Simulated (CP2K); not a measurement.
# SiPH5O2 (SMILES O[SiH2]OP) at BLYP-D3(BJ)/DZVP-MOLOPT-SR-GTH (core potential)

Aim: the vertical singlet–triplet gap of SiPH5O2 at BLYP-D3(BJ)/DZVP-MOLOPT-SR-GTH (core potential), from 2 runs. 

Program for the calculation: CP2K 2026.2.

1 further run of the same task is left out (set aside as unsound or not needed). Runs told in other sessions of the task aren't counted.

## (1) The system as given

The species is SiPH5O2 (9 atoms), meant as a singlet with charge 0. As SMILES, `O[SiH2]OP`. The coordinates come from a PBE0-D4/def2-TZVP relaxation. This is one conformer, not always the lowest.

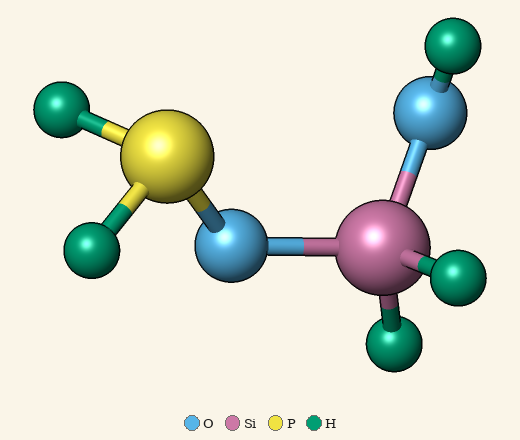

Viewed from a chosen angle; oxygen blue, silicon pink, phosphorus yellow, hydrogen teal.

## (2) A single-point energy at BLYP-D3(BJ)/DZVP-MOLOPT-SR-GTH (core potential)

gas.inp reads:

```
&FORCE_EVAL
  METHOD QUICKSTEP
  &DFT
    BASIS_SET_FILE_NAME BASIS_MOLOPT
    POTENTIAL_FILE_NAME GTH_POTENTIALS
    CHARGE 0
    MULTIPLICITY 1
    &QS
      METHOD GPW
      EPS_DEFAULT 1.0E-10
    &END QS
    # real-space grids
    &MGRID
      CUTOFF 400
      REL_CUTOFF 50
      NGRIDS 4
    &END MGRID
    &POISSON
      PERIODIC NONE
      POISSON_SOLVER MULTIPOLE
    &END POISSON
    &SCF
      SCF_GUESS ATOMIC
      EPS_SCF 1.0E-06
      MAX_SCF 40
      &OT ON
        MINIMIZER DIIS
        PRECONDITIONER FULL_SINGLE_INVERSE
      &END OT
      &OUTER_SCF
        EPS_SCF 1.0E-06
        MAX_SCF 5
      &END OUTER_SCF
    &END SCF
    &XC
      &XC_FUNCTIONAL BLYP
      &END XC_FUNCTIONAL
      &VDW_POTENTIAL
        POTENTIAL_TYPE PAIR_POTENTIAL
        &PAIR_POTENTIAL
          TYPE DFTD3(BJ)
          PARAMETER_FILE_NAME dftd3.dat
          REFERENCE_FUNCTIONAL BLYP
          R_CUTOFF 15
        &END PAIR_POTENTIAL
      &END VDW_POTENTIAL
    &END XC
    &PRINT
      &MOMENTS
        PERIODIC F
        REFERENCE COM
        MAX_MOMENT 1
      &END MOMENTS
      &MO_CUBES
        NLUMO 5
        NHOMO -1
        WRITE_CUBE F
      &END MO_CUBES
      &HIRSHFELD OFF
      &END HIRSHFELD
    &END PRINT
  &END DFT
  # atoms, cell and kinds
  &SUBSYS
    # vacuum box
    &CELL
      ABC [angstrom] 10.6 10.7 10.9
      PERIODIC NONE
    &END CELL
    &COORD
      SCALED T
      O    0.45432547   0.61990654   0.31901376
      Si   0.56051415   0.56548598   0.41410550
      O    0.51190094   0.44024299   0.48825229
      P    0.39448585   0.43493458   0.58694954
      H    0.38915566   0.67248598   0.35133486
      H    0.59380660   0.66299065   0.50563761
      H    0.66870283   0.52450467   0.33936239
      H    0.45451415   0.36428037   0.68098624
      H    0.33129717   0.32751402   0.54043578
    &END COORD
    &KIND O
      BASIS_SET DZVP-MOLOPT-SR-GTH-q6
      POTENTIAL GTH-BLYP-q6
    &END KIND
    &KIND Si
      BASIS_SET DZVP-MOLOPT-SR-GTH-q4
      POTENTIAL GTH-BLYP-q4
    &END KIND
    &KIND P
      BASIS_SET DZVP-MOLOPT-SR-GTH-q5
      POTENTIAL GTH-BLYP-q5
    &END KIND
    &KIND H
      BASIS_SET DZVP-MOLOPT-SR-GTH-q1
      POTENTIAL GTH-BLYP-q1
    &END KIND
  &END SUBSYS
&END FORCE_EVAL

&GLOBAL
  PROJECT_NAME gas
  RUN_TYPE ENERGY
  PRINT_LEVEL MEDIUM
&END GLOBAL
```

The run is started by

```console
$ OMP_NUM_THREADS=1 cp2k.psmp gas.inp > gas.out
```

The log of the run (excerpt; [...] marks lines left out):

```text
CP2K| version string:                                       CP2K version 2026.2
[...]
 GLOBAL| Method name                                                        CP2K
[...]
 GLOBAL| Run type                                                         ENERGY
[...]
 DFT| Spin restricted Kohn-Sham (RKS) calculation                            RKS
 DFT| Multiplicity                                                             1
[...]
 DFT| Charge                                                                   0
[...]
 FUNCTIONAL| BECKE88:
 FUNCTIONAL| LYP:
[...]
 QS| Method:                                                                 GPW
[...]
 QS| Density cutoff [a.u.]:                                                200.0
[...]
 QS| Relative density cutoff [a.u.]:                                        25.0
[...]
                             - Atoms:                                          9
[...]
                             - Spherical basis functions:                     77
[...]
 Number of electrons:                                                         26
[...]
     1 OT DIIS     0.80E-01    1.5     0.16887410       -43.3222949334 -4.33E+01
[...]
    30 OT DIIS     0.80E-01    1.7     0.00000082       -45.5160479262 -2.47E-10
  *** SCF run converged in    30 steps ***
[...]
  Overlap energy of the core charge distribution:               0.00000011663183
  Self energy of the core charge distribution:               -117.15055880243851
  Core Hamiltonian energy:                                     32.49381916141996
  Hartree energy:                                              50.87682398905991
  Exchange-correlation energy:                                -11.72147371140544
  Dispersion energy:                                           -0.01465867947808
  Total energy:                                               -45.51604792621032
[...]
                     Mulliken Population Analysis
 #  Atom  Element  Kind  Atomic population                           Net charge
       1     O        1          6.375521                             -0.375521
       2     Si       2          3.593614                              0.406386
       3     O        1          6.454332                             -0.454332
       4     P        3          4.894847                              0.105153
       5     H        4          0.852362                              0.147638
       6     H        4          0.968870                              0.031130
       7     H        4          0.961656                              0.038344
       8     H        4          0.949655                              0.050345
       9     H        4          0.949143                              0.050857
 # Total charge                             26.000000                  0.000000
[...]
  Dipole moment [Debye]
    X= -0.6490152E+00 Y=  0.4553846E+00 Z=  0.9858787E+00  Total=      1.2651294
[...]
 HOMO - LUMO gap [eV] :    4.894060
 ENERGY| Total FORCE_EVAL ( QS ) energy [hartree]            -45.516047926210319
[...]
```

Wall time 53 s (1 thread of Intel Xeon 6975P-C (Granite Rapids), shared host); peak memory 1 GiB.

## (3) The triplet

qs.inp reads:

```
&FORCE_EVAL
   METHOD QUICKSTEP
   &DFT
      BASIS_SET_FILE_NAME BASIS_MOLOPT
      POTENTIAL_FILE_NAME GTH_POTENTIALS
      MULTIPLICITY 3
      LSD T
      &QS
         METHOD GPW
         EPS_DEFAULT 1.0E-10
      &END QS
      &MGRID
         CUTOFF 400
         REL_CUTOFF 50
         NGRIDS 4
      &END MGRID
      &POISSON
         PERIODIC NONE
         POISSON_SOLVER MULTIPOLE
      &END POISSON
      &SCF
         SCF_GUESS ATOMIC
         EPS_SCF 1.0E-06
         MAX_SCF 50
         &OT
            MINIMIZER CG
            PRECONDITIONER FULL_ALL
         &END OT
         &OUTER_SCF
            EPS_SCF 1.0E-06
            MAX_SCF 8
         &END OUTER_SCF
      &END SCF
      &XC
         &XC_FUNCTIONAL BLYP
         &END XC_FUNCTIONAL
         &VDW_POTENTIAL
            POTENTIAL_TYPE PAIR_POTENTIAL
            &PAIR_POTENTIAL
               TYPE DFTD3(BJ)
               PARAMETER_FILE_NAME dftd3.dat
               REFERENCE_FUNCTIONAL BLYP
               R_CUTOFF 15
            &END PAIR_POTENTIAL
         &END VDW_POTENTIAL
      &END XC
      &PRINT
         &MOMENTS
            PERIODIC F
            REFERENCE COM
            MAX_MOMENT 1
         &END MOMENTS
         &MO_CUBES
            NLUMO 5
            NHOMO -1
            WRITE_CUBE F
         &END MO_CUBES
         &HIRSHFELD OFF
         &END HIRSHFELD
      &END PRINT
   &END DFT
   &SUBSYS
      &CELL
         ABC 10.6 10.7 10.9
         PERIODIC NONE
      &END CELL
      &COORD
         O     -0.307900     1.144300    -1.642900
         Si     0.817700     0.562000    -0.606400
         O      0.302400    -0.778100     0.201800
         P     -0.942200    -0.834900     1.277600
         H     -0.998700     1.706900    -1.290600
         H      1.170600     1.605300     0.391300
         H      1.964500     0.123500    -1.421100
         H     -0.305900    -1.590900     2.302600
         H     -1.612000    -1.984300     0.770600
      &END COORD
      &TOPOLOGY
         &CENTER_COORDINATES
         &END CENTER_COORDINATES
      &END TOPOLOGY
      &KIND O
         BASIS_SET DZVP-MOLOPT-SR-GTH-q6
         POTENTIAL GTH-BLYP-q6
      &END KIND
      &KIND Si
         BASIS_SET DZVP-MOLOPT-SR-GTH-q4
         POTENTIAL GTH-BLYP-q4
      &END KIND
      &KIND P
         BASIS_SET DZVP-MOLOPT-SR-GTH-q5
         POTENTIAL GTH-BLYP-q5
      &END KIND
      &KIND H
         BASIS_SET DZVP-MOLOPT-SR-GTH-q1
         POTENTIAL GTH-BLYP-q1
      &END KIND
   &END SUBSYS
&END FORCE_EVAL

&GLOBAL
   PROJECT_NAME qs
   RUN_TYPE ENERGY
   PRINT_LEVEL MEDIUM
&END GLOBAL
```

The run is started by

```console
$ OMP_NUM_THREADS=1 cp2k.psmp qs.inp > qs.out
```

The log of the run (excerpt; [...] marks lines left out):

```text
CP2K| version string:                                       CP2K version 2026.2
[...]
 GLOBAL| Method name                                                        CP2K
[...]
 GLOBAL| Run type                                                         ENERGY
[...]
 DFT| Spin unrestricted (spin-polarized) Kohn-Sham calculation               UKS
 DFT| Multiplicity                                                             3
[...]
 DFT| Charge                                                                   0
[...]
 FUNCTIONAL| BECKE88:
 FUNCTIONAL| LYP:
[...]
 QS| Method:                                                                 GPW
[...]
 QS| Density cutoff [a.u.]:                                                200.0
[...]
 QS| Relative density cutoff [a.u.]:                                        25.0
[...]
                             - Atoms:                                          9
[...]
                             - Spherical basis functions:                     77
[...]
 Number of electrons:                                                         14
[...]
     1 OT CG       0.15E+00    2.8     0.08707235       -43.0111231191 -4.30E+01
[...]
    40 OT CG       0.29E+00    3.3     0.00000096       -45.3560185146 -4.53E-10
  *** SCF run converged in    40 steps ***
[...]
  Overlap energy of the core charge distribution:               0.00000011663182
  Self energy of the core charge distribution:               -117.15055880243851
  Core Hamiltonian energy:                                     32.56065615903818
  Hartree energy:                                              50.95096281418656
  Exchange-correlation energy:                                -11.70242012262813
  Dispersion energy:                                           -0.01465867941570
  Total energy:                                               -45.35601851462577
[...]
  Dipole moment [Debye]
    X= -0.6119758E+00 Y=  0.5876553E+00 Z=  0.9083800E+00  Total=      1.2429833
[...]
 HOMO - LUMO gap [eV] :    1.767096
 ENERGY| Total FORCE_EVAL ( QS ) energy [hartree]            -45.356018514625774
[...]
```

It took 3.2 min on 1 thread of Intel Xeon 6975P-C (Granite Rapids), shared host; peak memory 1.3 GiB.

## (4) Outcome

At BLYP-D3(BJ)/DZVP-MOLOPT-SR-GTH (core potential):

| quantity | value |
| --- | --- |
| singlet: total energy | -45.51605 Eh |
| singlet: dipole moment | 1.27 D |
| singlet: HOMO energy | -5.86 eV |
| singlet: LUMO energy | -0.97 eV |
| singlet: HOMO–LUMO gap | 4.89 eV |
| singlet: dispersion energy | -38.49 kJ/mol |
| triplet: total energy | -45.35602 Eh |
| triplet: dipole moment | 1.24 D |
| triplet: HOMO energy (highest over α and β) | -1.82 eV |
| triplet: dispersion energy | -38.49 kJ/mol |
| triplet: ⟨S²⟩ | 2.003 |
| vertical energy of the triplet above the singlet | 4.355 eV |

**Reading.** At this shape the triplet lies 4.35 eV (420 kJ/mol) above the singlet.
